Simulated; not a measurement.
Run report: Ge, single-point calculation (part 1 of 2)

The run: single-point calculation of Ge (8 atoms in the cell). Method and program: DFT, PBE with spin-orbit coupling, plane waves, PAW.

The structure was built on a prototype by a generator. The geometry comes from this level: r2SCAN. Figures and captions count atoms from 1; the log counts them from 0 in places.

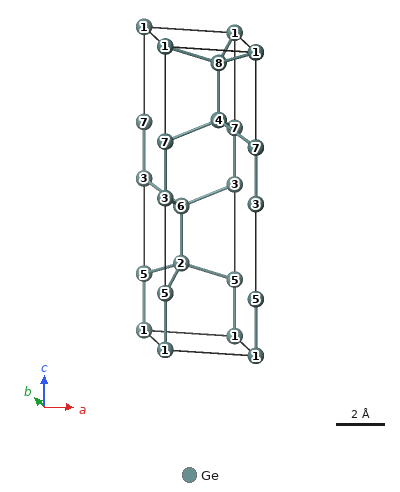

The input geometry (ball-and-stick view of the cell of the calculation, seen slightly off an axis; atoms are numbered from 1 in the order of the input). An atom can appear more than once, as a periodic image.

**Input**
```yaml
crystal:
  lattice:
    - [4.0045997429, 0.0, 0.0]
    - [-2.0022998715, 3.4680851094, 0.0]
    - [0.0, 0.0, 13.1336304066]
  atoms:
    - { symbol: Ge, position: [0.0, 0.0, 0.0004863076] }
    - { symbol: Ge, position: [0.3333333333, 0.6666666667, 0.2495876104] }
    - { symbol: Ge, position: [0.0, 0.0, 0.5004863076] }
    - { symbol: Ge, position: [0.6666666667, 0.3333333333, 0.7495876104] }
    - { symbol: Ge, position: [0.0, 0.0, 0.1870136924] }
    - { symbol: Ge, position: [0.3333333333, 0.6666666667, 0.4379123896] }
    - { symbol: Ge, position: [0.0, 0.0, 0.6870136924] }
    - { symbol: Ge, position: [0.6666666667, 0.3333333333, 0.9379123896] }
kpoints:
  mp_grid: { grid: [12, 12, 2] }
  band_path:
    path:
      - [0.0, 0.0, 0.0]
      - [0.5, 0.0, 0.0]
      - [0.3333333333, 0.3333333333, 0.0]
      - [0.0, 0.0, 0.5]
      - [0.5, 0.0, 0.5]
      - [0.3333333333, 0.3333333333, 0.5]
      - [0.0, 0.0, 0.1]
      - [0.0, 0.0, 0.05]
    npoints: 1
hamiltonian:
  xc: pbe
scf:
  occupations: { method: fermi_dirac, width: 0.02 }
  n_extra_bands: 12
magnetization:
  noncollinear: true
  spin_orbit: true
output:
  forces: true
  stress: true
  eigenvalues: true
  write_density: true
  write_potential: true
  elf: true
  volumetric_format: npy
```

**Log**
```
scf.n_extra_bands = 12 over 112 filled bands (N_el = 112.0): the run solves 124 bands
Engine: dft, x86_64-unknown-linux-gnu
Pseudopotentials: kind: paw_fr
Pseudopotential: Ge, paw_fr, valence charge 14, recommended cutoff 420 eV (normal), Ge.paw#standard-fr
Functional definition: PBE
  parameter kappa = 0.804
  parameter beta = 0.06672455060314922
  exchange = pbe_x(kappa = kappa, mu = beta*pi^2/3)
  correlation = pbe_c(beta = beta)
non-collinear run that drives no moment, with spin-orbit: no starting moment large enough to seed its density (crystal.atoms[].spin), no starting occupations that ask for one, no magnetisation constraint and no magnetic field, so the semilocal B_xc is pinned to zero
Crystal: 8 atoms, lattice volume = 182.404 Å³
Basis set: ecut = 420 eV, 3583 PW (Γ), exchange–correlation on 54×54×180 points (8 copies of the dense FFT grid, shifted against one another)
Bands: 124, of which v1, the nominal top of the filled ones, is band 112 counted from 1 (111 counted from 0)
Symmetry: 24 space group operations + 24 with time reversal
Magnetic group: BNS 194.264 (UNI 1494), of the structure as read, at distance tolerance 5.7e-5 Å
k-points: 38 of 288
Projection manifold: j_resolved (fully-relativistic pseudo-atomic orbitals)
Non-local potential: Ge, projectors of the file, l = 0: 2, l = 1: 4, l = 2: 6, l = 3: 2
PAW form: soft (Blöchl's): semilocal exchange-correlation on the pseudo side does not see the compensation charge
PAW one-centre angular grid: Ge, 590 points (default); XC on 64 Gauss nodes
Initial density: superposition of atomic densities (chi_scale 0.1, normalization cell)
Initial wavefunctions: pseudopotential atomic-orbital guess
Functional: x = pbe(κ = 0.804, μ = 0.2195149727645171), c = pbe(β = 0.06672455060314922)
SCF iter   1: F=—  HF=-34360.701546 eV  |F-HF|=—  |Δ(HF+E_count)|=         —  Δρ=3.40e-2  dr2=1.79e0  dr2_m=0.00e0 (ungated)  ethr=3.10e-3  |M|=0.00e0 ∫|m|=0.00e0 μB  |m|>n=0.0e0 m-floor=0.0e0 τ_xc=0.0e0  β_m=0.30  ⟨swp⟩=5.8  Hψ=10411  notcnv=0
preconditioner: auto → Resta (q_TF=auto, 2.515 Å⁻¹)  ε∞=2.9  [insulator: Δε(μ)=0.075 eV  Ē_g=21.255 eV  σ=0.020 eV  W_gap=0.74  n_scr=52 (ndim 8)  ℏωp=29.1 eV  f_vac=0.004  D(μ)=0.10/eV (n_scr^D=0)  ε∞_Penn≈2.9]
spin=Noncollinear: Resta preconditioning applied to the charge; magnetization (m_x, m_y, m_z) channels mix plain (no charge-response kernel on spin).
SCF iter   2: F=—  HF=-34360.628742 eV  |F-HF|=—  |Δ(HF+E_count)|=   7.28e-2  Δρ=2.58e-2  dr2=1.07e0  dr2_m=0.00e0 (ungated)  ethr=1.60e-3  |M|=0.00e0 ∫|m|=0.00e0 μB  |m|>n=0.0e0 m-floor=0.0e0 τ_xc=0.0e0  β_m=0.65  ⟨swp⟩=1.0  Hψ=2850  notcnv=0  defer=10
SCF iter   3: F=—  HF=-34360.514747 eV  |F-HF|=—  |Δ(HF+E_count)|=   1.14e-1  Δρ=1.98e-3  dr2=7.13e-3  dr2_m=0.00e0 (ungated)  ethr=9.52e-4  |M|=0.00e0 ∫|m|=0.00e0 μB  |m|>n=0.0e0 m-floor=0.0e0 τ_xc=0.0e0  β_m=0.76  ⟨swp⟩=2.1  Hψ=2754  notcnv=0  defer=26
SCF iter   4: F=—  HF=-34360.524022 eV  |F-HF|=—  |Δ(HF+E_count)|=   9.27e-3  Δρ=8.33e-4  dr2=1.34e-3  dr2_m=0.00e0 (ungated)  ethr=6.37e-6  |M|=0.00e0 ∫|m|=0.00e0 μB  |m|>n=0.0e0 m-floor=0.0e0 τ_xc=0.0e0  β_m=0.88  ⟨swp⟩=2.9  Hψ=4489  notcnv=0  defer=202
SCF iter   5: F=—  HF=-34360.526806 eV  |F-HF|=—  |Δ(HF+E_count)|=   2.78e-3  Δρ=3.23e-4  dr2=2.59e-4  dr2_m=0.00e0 (ungated)  ethr=1.20e-6  |M|=0.00e0 ∫|m|=0.00e0 μB  |m|>n=0.0e0 m-floor=0.0e0 τ_xc=0.0e0  β_m=0.71  ⟨swp⟩=2.0  Hψ=4507  notcnv=0  defer=202
SCF iter   6: F=—  HF=-34360.526025 eV  |F-HF|=—  |Δ(HF+E_count)|=   7.80e-4  Δρ=8.39e-5  dr2=1.05e-5  dr2_m=0.00e0 (ungated)  ethr=2.31e-7  |M|=0.00e0 ∫|m|=0.00e0 μB  |m|>n=0.0e0 m-floor=0.0e0 τ_xc=0.0e0  β_m=0.84  ⟨swp⟩=2.0  Hψ=4384  notcnv=0  defer=202
SCF iter   7: F=—  HF=-34360.526240 eV  |F-HF|=—  |Δ(HF+E_count)|=   2.15e-4  Δρ=4.02e-5  dr2=1.90e-6  dr2_m=0.00e0 (ungated)  ethr=9.38e-9  |M|=0.00e0 ∫|m|=0.00e0 μB  |m|>n=0.0e0 m-floor=0.0e0 τ_xc=0.0e0  β_m=0.72  ⟨swp⟩=2.0  Hψ=4467  notcnv=0  defer=202
SCF iter   8: F=—  HF=-34360.526240 eV  |F-HF|=—  |Δ(HF+E_count)|=   6.72e-7  Δρ=1.41e-5  dr2=3.83e-7  dr2_m=0.00e0 (ungated)  ethr=1.70e-9  |M|=0.00e0 ∫|m|=0.00e0 μB  |m|>n=0.0e0 m-floor=0.0e0 τ_xc=0.0e0  β_m=0.86  ⟨swp⟩=2.0  Hψ=4386  notcnv=0  defer=202
SCF iter   9: F=-34360.526241 eV  HF=-34360.526241 eV  |F-HF|=1.54e-8  |Δ(HF+E_count)|=   1.24e-6  Δρ=5.85e-6  dr2=4.21e-8  dr2_m=0.00e0 (ungated)  ethr=8.93e-11  |M|=0.00e0 ∫|m|=0.00e0 μB  |m|>n=0.0e0 m-floor=0.0e0 τ_xc=0.0e0  ⟨swp⟩=13.8  Hψ=17606  notcnv=0
SCF 1 converged in 9 iterations: F = -34360.526241 eV  dr2 = 4.21e-8
  Residual-converged pass: ⟨swp⟩=3.1  Hψ=4467  notcnv=0  max |occ|·‖R‖ = 7.1e-9 eV (tolerance 1.0e-8 eV)  dr2=4.21e-8  dr2_m=0.00e0 (ungated)  dr2_onsite=2.90e-8  max |Δocc| = 3.3e-12
  greatest PAW one-centre occupation: 0.998 electrons in one spin orbital (limit 2), on the Ge atom at site 7 (counted from 0), in its partial waves of l = 2
```

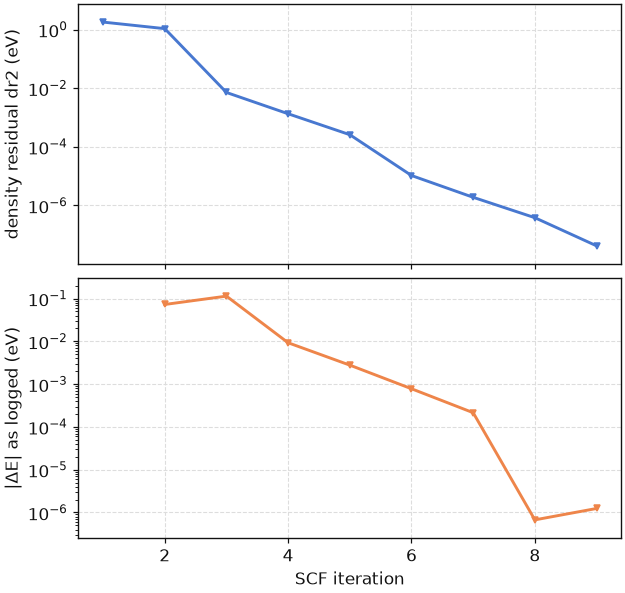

Convergence of the self-consistent field: density residual dr2 and size of the energy change against the SCF iteration. The residual falls at every step.

```
NSCF: frozen V_eff on 8 k-points
SCF converged after 9 iterations
Magnetization: |M| = 0.0000 μB,  M = (+0.0000, +0.0000, +0.0000) μB
Absolute magnetization: 0.0000 μB (∫|m|)
  site 0: m = (+0.0000, +0.0000, +0.0000) μB, |m| = 0.0000 μB  (R = 1.01 Å)
  site 1: m = (+0.0000, +0.0000, +0.0000) μB, |m| = 0.0000 μB  (R = 1.01 Å)
  site 2: m = (+0.0000, +0.0000, +0.0000) μB, |m| = 0.0000 μB  (R = 1.01 Å)
  site 3: m = (+0.0000, +0.0000, +0.0000) μB, |m| = 0.0000 μB  (R = 1.01 Å)
  site 4: m = (+0.0000, +0.0000, +0.0000) μB, |m| = 0.0000 μB  (R = 1.01 Å)
  site 5: m = (+0.0000, +0.0000, +0.0000) μB, |m| = 0.0000 μB  (R = 1.01 Å)
  site 6: m = (+0.0000, +0.0000, +0.0000) μB, |m| = 0.0000 μB  (R = 1.01 Å)
  site 7: m = (+0.0000, +0.0000, +0.0000) μB, |m| = 0.0000 μB  (R = 1.01 Å)
Free energy (F): -34360.526241 eV
Harris-Foulkes:  -34360.526241 eV  (|F-HF|=1.54e-8)
Internal energy: -34360.526089 eV  (E = F + TS)
E sigma→0 (E₀):  -34360.526165 eV
Entropy (-TS):   -0.000152 eV (-0.019 meV/atom)
Fermi energy:    8.566478 eV
--- Per-component energies (eV) ---
  E_band       = -1202.817289
  E_kinetic    = 892.200802
  E_local      = -19819.322130  (includes V_loc(G=0)·N_el)
  E_nonlocal   = 3350.008718
  E_hartree    = 8698.402415
  E_xc         = -604.821568
  E_vxc        = -517.207383  (∫ρ·V_xc dr)
  E_paw        = -16161.621758  (= ΣΔE_a)
  E_vpaw       = -2505.280276  (= ΣTr[D̂ρ^β])
  E_aug_tail   = 0.002866  (compensation charges beyond the density's cutoff)
  E_ewald      = -10715.375434
  E_smearing   = -0.000152  (= −TS)
  E_closure    = 0.000000  (closes the sum)
  Σ components = -34360.526241   (vs F -34360.526241, Δ=0.00e0)
--- Forces (eV/Å), atoms counted from 1 ---
  atom   1  Ge    -0.00000000    -0.00000000     0.01401209
  atom   2  Ge    -0.00000000    -0.00000000     0.01217478
  atom   3  Ge     0.00000000     0.00000000     0.01401209
  atom   4  Ge     0.00000000     0.00000000     0.01217478
  atom   5  Ge     0.00000000     0.00000000    -0.01401209
  atom   6  Ge    -0.00000000    -0.00000000    -0.01217478
  atom   7  Ge    -0.00000000    -0.00000000    -0.01401209
  atom   8  Ge     0.00000000     0.00000000    -0.01217478
  max |Σ_I F_I| component: 6.94e-17 eV/Å
--- Stress (GPa, compression-positive) ---
        2.999395      -0.000000       0.000000
       -0.000000       2.999395       0.000000
        0.000000       0.000000       3.059946
  P = ⅓ Tr σ = 3.0196 GPa (30.196 kbar)
--- Band table (eV; the first three rows and the last of 38) ---
```

The run behind this (8 atoms in its input) needed 22 s of wall time on one NVIDIA H100 GPU, with 2 threads of AMD EPYC 7R13 (Zen 3). The host was shared, and the program was a development build.
